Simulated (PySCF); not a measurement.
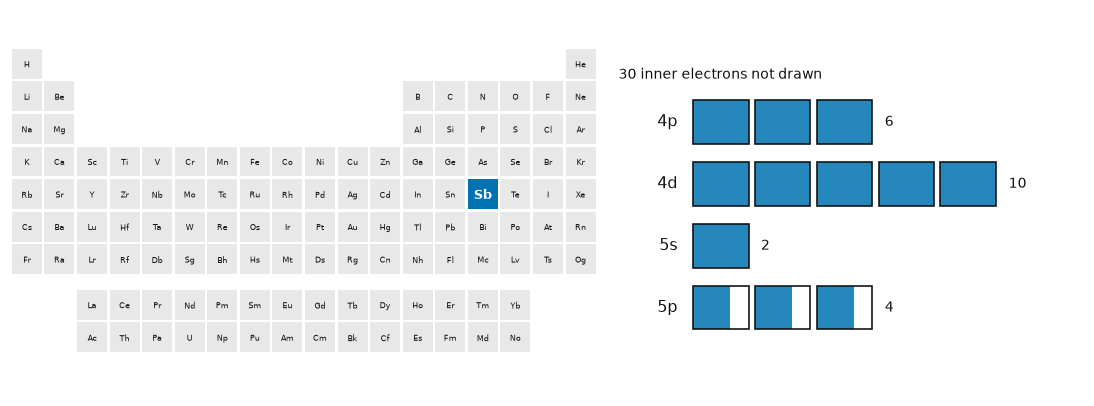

Figure 1. Left, the place of antimony in the periodic table; right, the outer shells of the nominal configuration: a box for each of the 2l + 1 orbitals, shaded by the share of the shell that is filled, with the electron count at the right.

**Atomic calculation, with input and output: Sb⁻**

System: Sb⁻, configuration 1s2 2s2 2p6 3s2 3p6 3d10 4s2 4p6 4d10 5s2 5p4, multiplicity 3.
Method: unrestricted PBE, ANO-RCC-VTZP, spin-free X2C-1e, Gaussian nucleus (PySCF).

**The program's output (extracts)**
```
damping factor = 0
level_shift factor = 0
DIIS = <class 'pyscf.scf.diis.CDIIS'>
diis_start_cycle = 1
diis_space = 10
diis_damp = 0
SCF conv_tol = 1e-09
SCF conv_tol_grad = None
number electrons alpha = 27  beta = 25
XC functionals = PBE
    J. P. Perdew, K. Burke, and M. Ernzerhof.,  Phys. Rev. Lett. 77, 3865 (1996)
    J. P. Perdew, K. Burke, and M. Ernzerhof.,  Phys. Rev. Lett. 78, 1396 (1997)
    J. P. Perdew, K. Burke, and M. Ernzerhof.,  Phys. Rev. Lett. 77, 3865 (1996)
    J. P. Perdew, K. Burke, and M. Ernzerhof.,  Phys. Rev. Lett. 78, 1396 (1997)
cycle= 1 E= -6480.14541151839  delta_E= -0.0137  |g|= 0.0344  |ddm|= 0.146
cycle= 2 E= -6480.1453406242  delta_E= 7.09e-05  |g|= 0.0313  |ddm|= 0.0762
cycle= 3 E= -6480.14583332436  delta_E= -0.000493  |g|= 0.0124  |ddm|= 0.0485
cycle= 4 E= -6480.14586963459  delta_E= -3.63e-05  |g|= 0.00114  |ddm|= 0.00625
cycle= 5 E= -6480.14587126583  delta_E= -1.63e-06  |g|= 0.00025  |ddm|= 0.00306
cycle= 6 E= -6480.14587134132  delta_E= -7.55e-08  |g|= 3.5e-05  |ddm|= 0.000599
cycle= 7 E= -6480.14587134308  delta_E= -1.76e-09  |g|= 1.04e-06  |ddm|= 0.000129
cycle= 8 E= -6480.14587134308  delta_E= 2.73e-12  |g|= 6.25e-08  |ddm|= 2.86e-06
converged SCF energy = -6480.14587134308  <S^2> = 2.0028106  2S+1 = 3.0018732
```

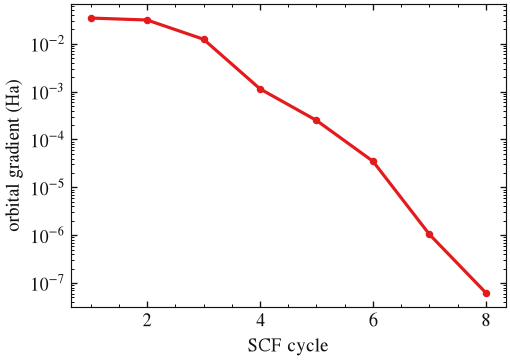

Figure 2. Convergence: orbital gradient against the SCF cycle. The residual falls at every step. It goes from 0.034 to 6.2×10⁻⁸ in 8 steps.

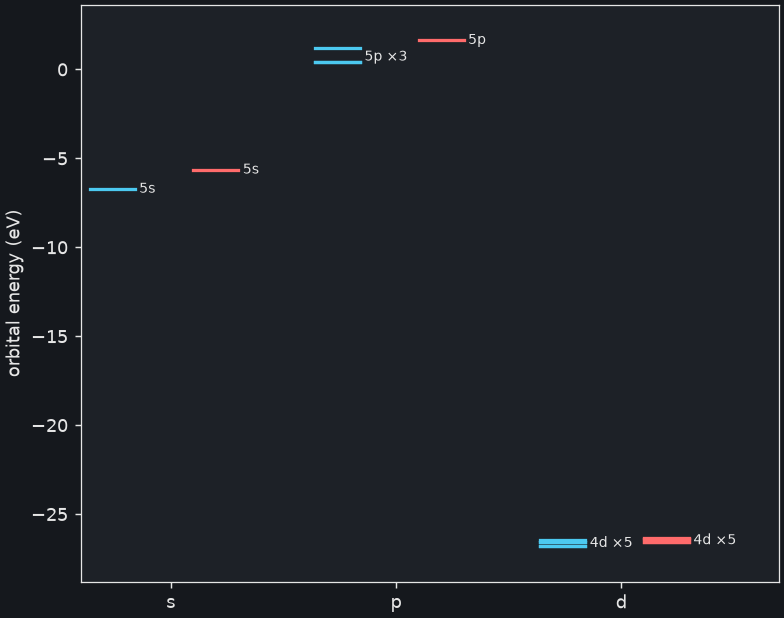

Figure 3. Orbital energies of the mean field, from the top down to −26.8 eV, by angular momentum, α spin at the left of each column and β at the right; ×n counts the orbitals under one label. The highest filled orbital is 5p β at 1.62 eV, the lowest empty one p β at 1.84 eV. A filled level above zero isn't a property of the atom (see the remarks).

**Input**
```python
from pyscf import gto, scf, dft, mp, cc
import basis_set_exchange as bse
mol = gto.M(atom="Sb 0 0 0", charge=-1, spin=2, symmetry="D2h",
            basis=gto.basis.parse(bse.get_basis("ANO-RCC-VTZP", elements=["Sb"], fmt="nwchem")),
            nucmod="G")
mf = dft.UKS(mol, xc="PBE").sfx2c1e()
mf.irrep_nelec = {'Ag': (9, 9), 'B1g': (2, 2), 'B2g': (2, 2), 'B3g': (2, 2), 'B1u': (4, 3), 'B2u': (4, 4), 'B3u': (4, 3)}
mf.kernel()
```

The script is an equivalent of what the driver set up; the driver started from orbitals of its own, so the log can be shorter than this script's would be, and it computed the properties (radii, ⟨L²⟩, response) afterwards. It held the occupations shell by shell, which the script's counts by irreducible representation don't always enforce.

**Summary**

- outcome: converged; a filled orbital lies above zero
- total energy: −6480.1459 hartree
- ⟨S²⟩: 2.003
- ⟨L²⟩: 2.02
- SCF iterations: 8
- hardware: 1 CPU thread, shared host
- CPU time: 1.3 s (integrals apart)

**Remarks**

The highest filled orbital (5p, 1.62 eV) lies above zero. That is common for anions, where the functional's self-interaction leaves the outer electrons unbound; only the finite basis holds them, so such levels depend on it.
